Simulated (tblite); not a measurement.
Geometry relaxation, with input and output: C3H20S13Ti3

C3H20S13Ti3, computed with GFN1-xTB geometry optimisation, gas phase (tblite 0.8.0).

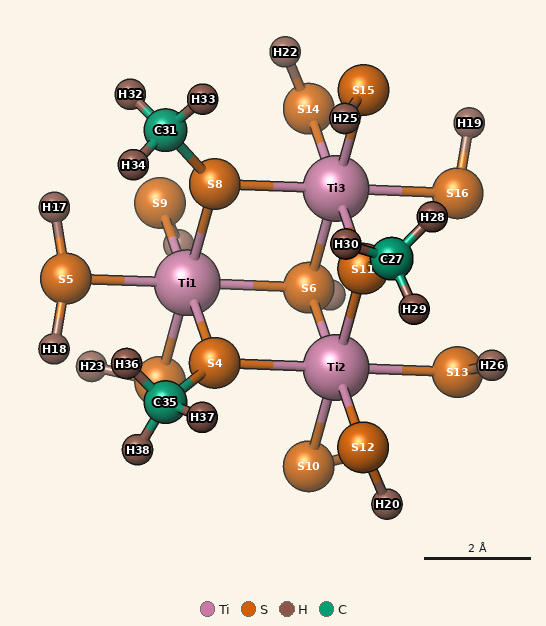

*The structure as given in the input (ball-and-stick view, seen at a tilt; atoms are numbered from 1 in the order of the input). Sticks mark near contacts.*

Bond lengths as drawn: C–H 1.11 Å, C–S 1.81 Å, H–S 1.37 Å and S–Ti 2.43 to 2.44 Å.

Input file:
```
{"job": {"kind": "relax", "xc": "GFN1-xTB", "basis": "xTB"}, "charge": 0, "multiplicity": 1}
Ti    -0.011600    -1.871400     0.786600
Ti    -1.724700     1.086200     0.781300
Ti     1.693700     1.081300     0.789200
S     -1.722200    -0.880800    -0.648000
S     -0.017500    -3.839500    -0.638400
S     -0.019800     0.098700     2.215600
S     -1.721400    -2.852200     2.214900
S      1.691900    -0.882500    -0.640300
S      1.691200    -2.856000     2.217800
S     -3.429300     0.098400     2.219800
S     -0.018600     2.066800    -0.643900
S     -3.429000     2.066000    -0.641800
S     -1.724900     3.053000     2.223200
S      3.395700     0.098600     2.215500
S      3.391300     2.073100    -0.641600
S      1.686600     3.052900     2.224500
H      1.333900    -4.024800    -0.777700
H     -1.367700    -4.030100    -0.779600
H      3.037900     3.242600     2.357600
H     -4.421100     2.254600     0.281700
H      1.015200    -2.852800     3.414200
H      4.389900    -0.085000     1.297300
H     -1.399700    -4.174800     2.088300
H     -3.112300     0.695600     3.406200
H      2.723000     2.073300    -1.835300
H     -1.727600     4.033300     1.265300
C     -0.015800     3.096600    -2.133400
H      0.766200     3.875500    -2.043000
H     -1.007900     3.577600    -2.251100
H      0.193200     2.460100    -3.015000
C      2.580900    -1.397700    -2.133800
H      3.318100    -2.178200    -1.869800
H      3.099000    -0.523400    -2.573000
H      1.858700    -1.807800    -2.867000
C     -2.609100    -1.396500    -2.136000
H     -1.924200    -1.963600    -2.797900
H     -2.984200    -0.501000    -2.672100
H     -3.466800    -2.040100    -1.851300
H     -0.015400     0.095300     3.588100
```

The first line tells a small driver script what to run in tblite; the rest is the geometry in Å.

Launch command:
```bash
OMP_NUM_THREADS=2 python <driver script> task.json out
```

The program's output:
```
step      E/eV     max force
  0   -1883.02037    3.388
  1   -1883.83775    2.961
  2   -1885.28627    1.961
  3   -1885.68088    1.763
  4   -1886.23914    1.194
  5   -1886.40509    0.970
  6   -1886.74984    1.089
  7   -1886.91441    0.869
  8   -1887.01413    0.920
  9   -1887.15129    1.154
 10   -1887.34907    1.211
 11   -1887.54192    1.074
 12   -1887.67466    0.983
 13   -1887.77011    0.754
 14   -1887.84028    0.602
 15   -1887.90182    0.559
 16   -1887.95143    0.441
 17   -1887.98665    0.421
 18   -1888.02195    0.324
 19   -1888.05751    0.333
 20   -1888.08545    0.401
 21   -1888.10764    0.364
 22   -1888.12852    0.351
 23   -1888.15045    0.355
 24   -1888.17696    0.377
 25   -1888.20901    0.642
 26   -1888.24349    0.677
 27   -1888.28628    0.418
 28   -1888.31177    0.316
 29   -1888.33051    0.341
 30   -1888.34528    0.415
 31   -1888.36497    0.321
 32   -1888.38531    0.273
 33   -1888.40350    0.208
 34   -1888.41385    0.200
 35   -1888.41983    0.173
 36   -1888.42489    0.219
 37   -1888.43157    0.198
 38   -1888.44142    0.197
 39   -1888.44758    0.193
 40   -1888.45563    0.221
 41   -1888.46390    0.235
 42   -1888.47265    0.190
 43   -1888.47956    0.215
 44   -1888.48512    0.179
 45   -1888.49031    0.175
 46   -1888.49546    0.162
 47   -1888.50072    0.213
 48   -1888.50657    0.277
 49   -1888.51316    0.264
 50   -1888.51950    0.171
 51   -1888.52468    0.224
 52   -1888.52916    0.251
 53   -1888.53525    0.189
 54   -1888.54547    0.163
 55   -1888.55094    0.131
 56   -1888.55540    0.168
 57   -1888.55884    0.165
 58   -1888.56278    0.127
 59   -1888.56651    0.150
 60   -1888.56922    0.142
 61   -1888.57286    0.138
 62   -1888.57699    0.139
 63   -1888.58129    0.119
 64   -1888.58391    0.110
 65   -1888.58641    0.125
 66   -1888.58880    0.103
 67   -1888.59130    0.099
 68   -1888.59353    0.085
 69   -1888.59568    0.086
 70   -1888.59764    0.089
 71   -1888.59917    0.063
 72   -1888.60023    0.059
 73   -1888.60114    0.067
 74   -1888.60231    0.069
 75   -1888.60392    0.077
 76   -1888.60566    0.084
 77   -1888.60742    0.075
 78   -1888.60917    0.077
 79   -1888.61100    0.077
 80   -1888.61275    0.080
 81   -1888.61446    0.072
 82   -1888.61629    0.075
 83   -1888.61827    0.069
 84   -1888.62028    0.074
 85   -1888.62224    0.075
 86   -1888.62419    0.074
 87   -1888.62635    0.100
 88   -1888.62871    0.103
 89   -1888.63081    0.081
 90   -1888.63239    0.068
 91   -1888.63381    0.108
 92   -1888.63539    0.110
 93   -1888.63733    0.099
 94   -1888.63912    0.080
 95   -1888.64063    0.076
 96   -1888.64236    0.094
 97   -1888.64453    0.111
 98   -1888.64678    0.115
 99   -1888.64891    0.086
100   -1888.65074    0.079
101   -1888.65242    0.078
102   -1888.65364    0.055
103   -1888.65462    0.057
104   -1888.65547    0.054
105   -1888.65659    0.060
106   -1888.65757    0.055
107   -1888.65848    0.059
108   -1888.65942    0.058
109   -1888.66068    0.080
110   -1888.66193    0.080
111   -1888.66271    0.048
112   -1888.66335    0.048
113   -1888.66404    0.081
114   -1888.66493    0.107
115   -1888.66624    0.095
116   -1888.66767    0.055
117   -1888.66874    0.055
118   -1888.66985    0.083
119   -1888.67082    0.090
120   -1888.67179    0.063
121   -1888.67280    0.061
122   -1888.67386    0.074
123   -1888.67518    0.109
124   -1888.67695    0.099
125   -1888.67853    0.079
126   -1888.68054    0.100
127   -1888.68296    0.101
128   -1888.68537    0.134
129   -1888.68750    0.108
130   -1888.68952    0.112
131   -1888.69178    0.118
132   -1888.69431    0.085
133   -1888.69675    0.088
134   -1888.69999    0.093
135   -1888.70287    0.108
136   -1888.70525    0.125
137   -1888.70686    0.273
138   -1888.71010    0.107
139   -1888.71422    0.106
140   -1888.71902    0.118
141   -1888.72283    0.122
142   -1888.72589    0.105
143   -1888.73040    0.149
144   -1888.73387    0.165
145   -1888.73970    0.162
146   -1888.74512    0.292
147   -1888.75297    0.193
148   -1888.75842    0.134
149   -1888.76354    0.132
150   -1888.76853    0.126
151   -1888.77356    0.146
152   -1888.77779    0.154
153   -1888.78165    0.139
154   -1888.78668    0.132
155   -1888.79233    0.142
156   -1888.79854    0.143
157   -1888.80344    0.133
158   -1888.80717    0.113
159   -1888.80963    0.096
160   -1888.81181    0.100
161   -1888.81390    0.084
162   -1888.81668    0.093
163   -1888.81955    0.083
164   -1888.82250    0.092
165   -1888.82533    0.102
166   -1888.82815    0.104
167   -1888.83105    0.113
168   -1888.83385    0.094
169   -1888.83631    0.090
170   -1888.83828    0.082
171   -1888.84000    0.064
172   -1888.84174    0.076
173   -1888.84354    0.087
174   -1888.84546    0.078
175   -1888.84766    0.084
176   -1888.85021    0.116
177   -1888.85311    0.099
178   -1888.85583    0.090
179   -1888.85850    0.096
180   -1888.86140    0.093
181   -1888.86457    0.099
182   -1888.86718    0.092
183   -1888.86949    0.088
184   -1888.87176    0.078
185   -1888.87420    0.084
186   -1888.87648    0.089
187   -1888.87844    0.079
188   -1888.87998    0.074
189   -1888.88134    0.063
190   -1888.88251    0.053
191   -1888.88359    0.063
192   -1888.88484    0.074
193   -1888.88623    0.057
194   -1888.88779    0.068
195   -1888.88933    0.060
196   -1888.89103    0.058
197   -1888.89210    0.074
198   -1888.89353    0.063
199   -1888.89493    0.072
200   -1888.89627    0.068
201   -1888.89735    0.063
202   -1888.89823    0.054
203   -1888.89904    0.050
204   -1888.89986    0.047
205   -1888.90055    0.045
206   -1888.90105    0.051
207   -1888.90153    0.052
208   -1888.90213    0.040
209   -1888.90287    0.046
210   -1888.90362    0.045
211   -1888.90418    0.035
212   -1888.90455    0.033
213   -1888.90486    0.028
214   -1888.90521    0.036
215   -1888.90567    0.046
216   -1888.90622    0.043
217   -1888.90676    0.044
218   -1888.90718    0.043
219   -1888.90757    0.037
220   -1888.90795    0.035
221   -1888.90833    0.034
222   -1888.90869    0.034
223   -1888.90903    0.030
224   -1888.90938    0.029
225   -1888.90982    0.036
226   -1888.91034    0.043
227   -1888.91084    0.047
228   -1888.91126    0.039
229   -1888.91162    0.034
230   -1888.91198    0.035
231   -1888.91234    0.040
232   -1888.91270    0.046
233   -1888.91301    0.033
234   -1888.91325    0.023
235   -1888.91343    0.023
236   -1888.91360    0.029
237   -1888.91379    0.031
238   -1888.91401    0.031
239   -1888.91425    0.026
240   -1888.91447    0.022
241   -1888.91469    0.025
242   -1888.91491    0.028
243   -1888.91511    0.027
244   -1888.91526    0.021
245   -1888.91537    0.021
246   -1888.91550    0.022
247   -1888.91565    0.027
248   -1888.91583    0.023
249   -1888.91600    0.025
250   -1888.91615    0.024
251   -1888.91628    0.021
252   -1888.91640    0.017
```

Trajectory as extended XYZ (Å, eV, eV/Å), 3 of the 24 frames kept, from step=0 to step=252:
```
39
Properties=species:S:1:pos:R:3:forces:R:3 step=0 energy=-1883.02037
Ti   -0.0116   -1.8714    0.7866   -0.0390  -0.5220   1.3780
Ti   -1.7247    1.0862    0.7813   -2.4180   1.6200   0.2430
Ti    1.6937    1.0813    0.7892    2.1240   1.8770   0.2710
S    -1.7222   -0.8808   -0.6480    0.5050  -0.1270   0.6030
S    -0.0175   -3.8395   -0.6384    0.0060   2.7020   2.0440
S    -0.0198    0.0987    2.2156   -0.0120  -0.2760   0.3590
S    -1.7214   -2.8522    2.2149    0.7600  -0.6600  -0.7880
S     1.6919   -0.8825   -0.6403   -0.4190  -0.3520   0.4970
S     1.6912   -2.8560    2.2178   -0.8750   0.2200   0.2500
S    -3.4293    0.0984    2.2198    0.7430   0.6190   0.2490
S    -0.0186    2.0668   -0.6439   -0.0130  -0.4230   0.6240
S    -3.4290    2.0660   -0.6418   -0.1900  -0.1520   0.9740
S    -1.7249    3.0530    2.2232    0.0870   0.0270  -1.1380
S     3.3957    0.0986    2.2155    0.1720   0.1850  -1.1350
S     3.3913    2.0731   -0.6416   -0.8500  -0.3910  -0.4120
S     1.6866    3.0529    2.2245    0.8540  -0.5590  -0.3470
H     1.3339   -4.0248   -0.7777   -1.2040  -1.5040  -1.0980
H    -1.3677   -4.0301   -0.7796    1.1460  -1.4930  -1.0850
H     3.0379    3.2426    2.3576   -0.9580  -0.1350  -0.0830
H    -4.4211    2.2546    0.2817    0.7040  -0.1370  -0.6720
H     1.0152   -2.8528    3.4142    0.5230  -0.0270  -0.9810
H     4.3899   -0.0850    1.2973   -0.6400   0.0540   0.6190
H    -1.3997   -4.1748    2.0883   -0.2340   0.7640   0.1690
H    -3.1123    0.6956    3.4062   -0.2030  -0.3940  -0.7900
H     2.7230    2.0733   -1.8353    0.4780  -0.0120   0.8140
H    -1.7276    4.0333    1.2653    0.0200  -0.7090   0.7090
C    -0.0158    3.0966   -2.1334   -0.0310   0.3000  -0.4910
H     0.7662    3.8755   -2.0430   -0.4360  -0.4320  -0.0440
H    -1.0079    3.5776   -2.2511    0.5780  -0.3010   0.1000
H     0.1932    2.4601   -3.0150   -0.1130   0.3690   0.4290
C     2.5809   -1.3977   -2.1338    0.1930  -0.1930  -0.4760
H     3.3181   -2.1782   -1.8698   -0.3140   0.3990  -0.1700
H     3.0990   -0.5234   -2.5730   -0.2830  -0.4620   0.2870
H     1.8587   -1.8078   -2.8670    0.4030   0.2350   0.3670
C    -2.6091   -1.3965   -2.1360   -0.3920  -0.1930  -0.5470
H    -1.9242   -1.9636   -2.7979   -0.3900   0.3210   0.3560
H    -2.9842   -0.5010   -2.6721    0.2350  -0.5010   0.3550
H    -3.4668   -2.0401   -1.8513    0.4780   0.3600  -0.2020
H    -0.0154    0.0953    3.5881    0.0050  -0.0950  -1.2390
39
Properties=species:S:1:pos:R:3:forces:R:3 step=95 energy=-1888.64063
Ti    0.0599   -2.0088    0.8214    0.0110   0.0310   0.0170
Ti   -2.0656    1.4515    0.7283   -0.0040  -0.0390  -0.0210
Ti    2.1308    1.5015    0.5917   -0.0150  -0.0460   0.0220
S    -1.6472   -0.8203   -0.3068    0.0380   0.0230   0.0470
S     0.1505   -3.7234   -1.2350    0.0060  -0.0090  -0.0170
S     0.0571    0.2055    1.8382   -0.0150   0.0410   0.0170
S    -1.5937   -3.2934    1.7461    0.0000  -0.0270   0.0110
S     1.8726   -0.8828   -0.2427    0.0020   0.0340   0.0200
S     1.6861   -3.1468    1.9432   -0.0060  -0.0090   0.0290
S    -3.6394    0.4541    2.0232   -0.0010   0.0000   0.0110
S     0.0176    2.0413   -0.4417   -0.0560   0.0030   0.0040
S    -3.2958    2.1587   -1.0539    0.0010  -0.0060   0.0540
S    -1.8595    3.1876    2.1620   -0.0490  -0.0020  -0.0100
S     3.6116    0.7019    2.1044   -0.0060   0.0540  -0.0120
S     3.4703    2.0266   -1.1702   -0.0160   0.0030   0.0260
S     1.8490    3.4056    1.8097    0.0350  -0.0080  -0.0260
H     1.0587   -4.5374   -0.7362   -0.0040  -0.0010  -0.0120
H    -0.8562   -4.4884   -0.8659   -0.0030  -0.0120   0.0050
H     2.8117    3.3575    2.7174   -0.0180   0.0140   0.0200
H    -4.3790    2.6939   -0.5153    0.0120  -0.0260  -0.0100
H     1.0753   -3.9322    2.8168    0.0310  -0.0070   0.0060
H     3.6965   -0.5804    1.7958   -0.0020  -0.0230  -0.0100
H    -1.0094   -4.2100    2.5075   -0.0280   0.0600  -0.0370
H    -3.7636    1.2507    3.0704    0.0120   0.0050  -0.0100
H     2.5776    2.4847   -2.0311    0.0340   0.0240   0.0040
H    -0.6170    3.5953    1.9576    0.0410  -0.0090   0.0060
C    -0.1511    2.9831   -1.9907    0.0020  -0.0010  -0.0330
H     0.4784    3.8708   -1.9731    0.0250  -0.0180   0.0450
H    -1.1934    3.2824   -2.0958    0.0070   0.0080  -0.0120
H     0.1259    2.3527   -2.8336    0.0280  -0.0070  -0.0180
C     2.4778   -1.2825   -1.9102   -0.0160  -0.0060  -0.0250
H     3.0479   -2.2093   -1.8834    0.0080  -0.0090   0.0160
H     3.1224   -0.4645   -2.2312    0.0060  -0.0110  -0.0140
H     1.6467   -1.3861   -2.6042   -0.0310   0.0050  -0.0500
C    -2.6129   -1.4529   -1.7118    0.0190   0.0040   0.0210
H    -1.9321   -1.8434   -2.4665   -0.0470  -0.0050  -0.0370
H    -3.1880   -0.6253   -2.1239   -0.0010  -0.0190  -0.0070
H    -3.2880   -2.2402   -1.3798   -0.0010   0.0040  -0.0030
H     0.0634    0.1437    3.1664    0.0010  -0.0140  -0.0190
39
Properties=species:S:1:pos:R:3:forces:R:3 step=252 energy=-1888.91640
Ti    0.2101   -1.9276    0.6837    0.0020   0.0010   0.0070
Ti   -1.9190    1.3979    0.4237   -0.0040   0.0130  -0.0070
Ti    2.2597    1.4166    0.6200    0.0000  -0.0010   0.0010
S    -1.3785   -0.8547   -0.7496    0.0030   0.0050  -0.0020
S     0.4232   -3.9233   -1.1831    0.0010   0.0130  -0.0110
S     0.1192    0.2294    1.7575   -0.0030  -0.0040   0.0070
S    -1.5540   -3.1048    1.5482    0.0040   0.0000   0.0030
S     1.9774   -0.8736   -0.5166   -0.0010   0.0030  -0.0020
S     1.7820   -2.9611    1.9788   -0.0010  -0.0140   0.0050
S    -3.6041    0.2746    1.4310    0.0000  -0.0030  -0.0030
S     0.2182    1.9833   -0.5456   -0.0010   0.0000   0.0000
S    -2.9889    2.3011   -1.3556   -0.0110  -0.0020  -0.0010
S    -1.8168    3.0410    1.9869    0.0060   0.0050   0.0110
S     3.5754    0.3537    2.1280   -0.0070   0.0130   0.0000
S     3.6590    2.0883   -1.0296   -0.0010   0.0030  -0.0020
S     1.9767    3.3242    1.8264    0.0080  -0.0090  -0.0010
H     1.3674   -4.6304   -0.5973    0.0120  -0.0100   0.0050
H    -0.5475   -4.6882   -0.7251    0.0020  -0.0020   0.0010
H     2.6916    3.1386    2.9237    0.0000  -0.0060  -0.0010
H    -4.2685    2.1941   -1.0435   -0.0020  -0.0040  -0.0030
H     1.1741   -3.4031    3.0666    0.0020   0.0060  -0.0060
H     3.0608   -0.8688    2.1607    0.0050   0.0000   0.0000
H    -1.0550   -3.9168    2.4677    0.0020  -0.0010   0.0020
H    -3.8056    0.9332    2.5588   -0.0080  -0.0010  -0.0030
H     3.6763    3.3994   -0.8633    0.0050  -0.0040  -0.0020
H    -0.5119    3.2855    2.0250   -0.0030  -0.0020  -0.0010
C     0.3292    2.9204   -2.1015    0.0040   0.0000  -0.0090
H     0.3112    3.9890   -1.8910   -0.0010  -0.0130   0.0090
H    -0.5156    2.6608   -2.7364    0.0040  -0.0030  -0.0030
H     1.2613    2.6636   -2.6029   -0.0050   0.0120  -0.0010
C     1.6162   -0.6939   -2.2892   -0.0030   0.0010   0.0090
H     1.7101   -1.6643   -2.7730    0.0040  -0.0030  -0.0080
H     2.3365   -0.0006   -2.7195    0.0030  -0.0060   0.0060
H     0.6058   -0.3094   -2.4351   -0.0010   0.0000  -0.0010
C    -2.8827   -1.8256   -1.0727   -0.0150  -0.0010   0.0020
H    -2.6120   -2.7514   -1.5778   -0.0020   0.0030  -0.0020
H    -3.5331   -1.2384   -1.7179   -0.0010   0.0020   0.0010
H    -3.4036   -2.0573   -0.1444    0.0050   0.0120   0.0010
H     0.0510    0.1193    3.0810   -0.0010  -0.0010   0.0010
```

Summary:

- outcome: converged
- total energy: −1888.9164 eV
- HOMO: −10.32 eV
- LUMO: −9.53 eV
- point group: C1
- dipole moment: 7.64 D
- hardware: 2 CPU threads, shared host
- wall time: 44 s (CPU time 49 s)
- peak memory: 0.17 GiB

Hardware: 2 threads of AMD EPYC 7R13. The machine was shared with other jobs.
